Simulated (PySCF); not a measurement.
**Excited-state calculation of SiH4O2**

SiH4O2, SMILES O[SiH2]O, computed with TDDFT PBE/STO-3G, vertical, gas phase, core orbitals frozen in the response (PySCF 2.14.0).

The geometry comes from this level: GFN2-xTB. It belongs to a series of runs on one base structure; here: PBE/STO-3G; 1 states.

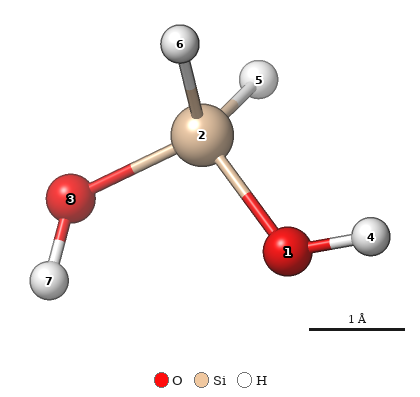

The structure (ball-and-stick view, seen at a tilt; atoms are numbered from 1 in the order of the input). Bond lengths as drawn: H–O 0.95 Å, H–Si 1.46 Å and O–Si 1.62 to 1.63 Å.

## Summary

| quantity | value |
| --- | --- |
| outcome | converged |
| total energy | −436.528155 hartree |
| HOMO | −2.07 eV |
| LUMO | 6.76 eV |
| dipole moment | 1.43 D |
| mean polarisability | 14.50 a.u. |
| lowest excitation | 9.00 eV |
| hardware | 1 CPU thread, shared host |
| wall time | 1.7 s |
| peak memory | 0.37 GiB |

## Remarks

Settings chosen away from the usual ones: PBE/STO-3G; 1 states.

## Input file
```
{"job": {"kind": "uv", "xc": "PBE", "basis": "STO-3G", "nstates": 1, "ntriplets": 0, "tda": false}, "charge": 0, "multiplicity": 1}
O      1.060367    -0.734091    -0.159474
Si    -0.069364     0.426837     0.053682
O     -1.492316    -0.314320    -0.149567
H      1.985707    -0.522317    -0.102709
H      0.019218     1.451273    -0.977700
H      0.034231     0.963116     1.409177
H     -1.534510    -1.265594    -0.100487
```

The first line tells a small driver script what to run in PySCF; the rest is the geometry in Å.

Launched with:
```bash
OMP_NUM_THREADS=1 python <driver script> task.json out
```

## The program's output
```
coarse grid: 6280 points
cycle   1  E = -436.3584317353  dE =  4.945e-01  |g| = 7.849e-01  |ddm| = 3.029e+00
cycle   2  E = -436.0662782135  dE =  2.922e-01  |g| = 1.289e+00  |ddm| = 3.096e+00
cycle   3  E = -436.5753505837  dE = -5.091e-01  |g| = 5.314e-02  |ddm| = 2.088e+00
cycle   4  E = -436.5768347063  dE = -1.484e-03  |g| = 1.904e-02  |ddm| = 1.820e-01
cycle   5  E = -436.5769852655  dE = -1.506e-04  |g| = 7.256e-03  |ddm| = 4.612e-02
cycle   6  E = -436.5770026899  dE = -1.742e-05  |g| = 1.209e-03  |ddm| = 1.296e-02
cycle   7  E = -436.5770032332  dE = -5.432e-07  |g| = 1.533e-04  |ddm| = 2.199e-03
final grid: 55832 points
cycle   8  E = -436.5281480860  dE = -4.818e-06  |g| = 4.204e-03  |ddm| = 1.851e-02
cycle   9  E = -436.5281442008  dE =  3.885e-06  |g| = 5.471e-03  |ddm| = 1.657e-02
cycle  10  E = -436.5281545333  dE = -1.033e-05  |g| = 1.463e-04  |ddm| = 8.987e-03
cycle  11  E = -436.5281545420  dE = -8.714e-09  |g| = 5.613e-05  |ddm| = 3.555e-04
cycle  12  E = -436.5281545430  dE = -9.960e-10  |g| = 1.093e-05  |ddm| = 1.044e-04
```

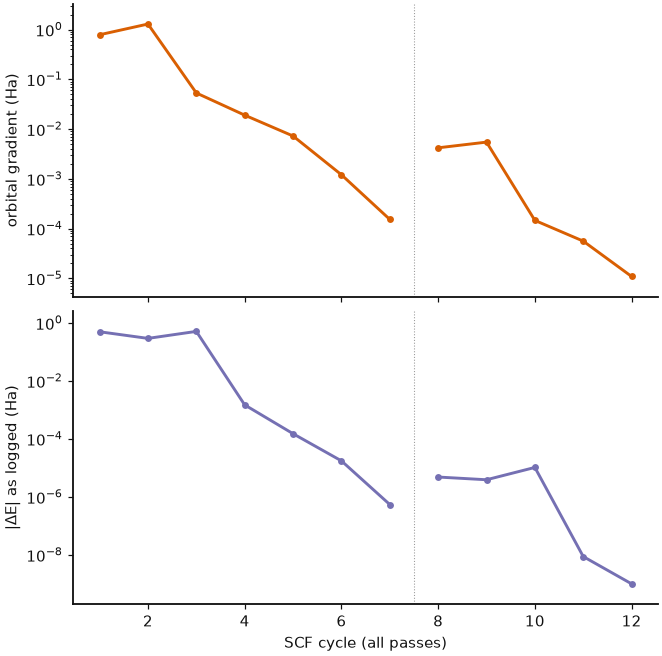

Convergence of the self-consistent field: orbital gradient and size of the energy change against the SCF cycle. The dotted line marks the change from a coarse to the final integration grid. The first 7 cycles use a coarse grid, the final grid takes over at cycle 8, and the field converges after 12 cycles in all.

```
converged SCF energy = -436.5281545430

Static polarisability (au): isotropic 14.503, principal 10.448 14.866 18.196

Singlet excitations
state   eV       nm        f      main configurations
  1   9.0005    137.8   0.00095   H-1->L 0.46, H->L 0.30, H-1->L+1 0.21
```

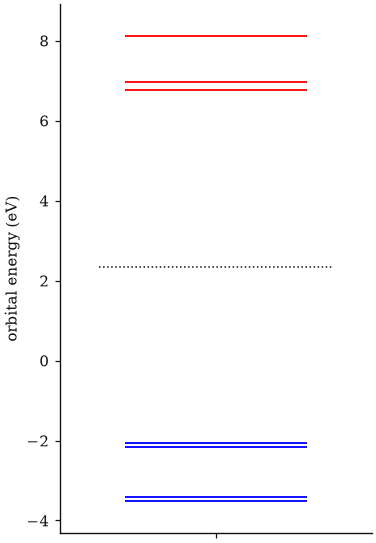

Orbital energies near the frontier; the dotted line parts filled from empty levels, and levels within 0.02 eV of each other stand side by side. Highest filled −2.07 eV, lowest empty 6.76 eV, 8.83 eV apart.

Hardware used: one thread of Intel Xeon Platinum 8259CL. The machine was shared with other jobs.
